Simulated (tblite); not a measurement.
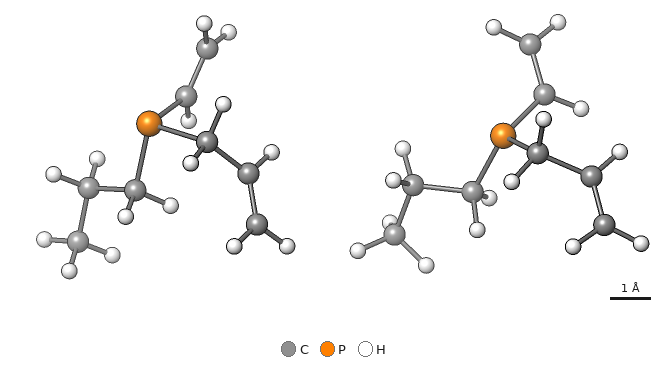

Two geometries of C8H15P, drawn at one scale. One is the start of a relaxation, the other its converged end. A ball-and-stick model, seen at a tilt.

Theory: GFN2-xTB geometry optimisation, gas phase (tblite). 

Which geometry has the lower energy?

The left one is the relaxed one. An H atom moves most after the best rigid fit: 1.68 Å. Largest moves by element: H 1.68 Å, P 0.78 Å, C 0.75 Å. Some distances before and after: C–H 1.118 → 1.088 Å, C–H 1.050 → 1.077 Å, C–P 1.856 → 1.883 Å, C–P 1.834 → 1.860 Å. Among the angles between lasting bonds that change: C–P–C 114.7° → 98.1°, C–P–C 114.7° → 98.7°, C–P–C 110.9° → 98.4°. Groups turn about C–C by about 40°. After 220 geometry steps the energy has fallen by 146.8 kJ/mol. Cost: 2 s on 1 thread of Arm Neoverse V1 (shared host).
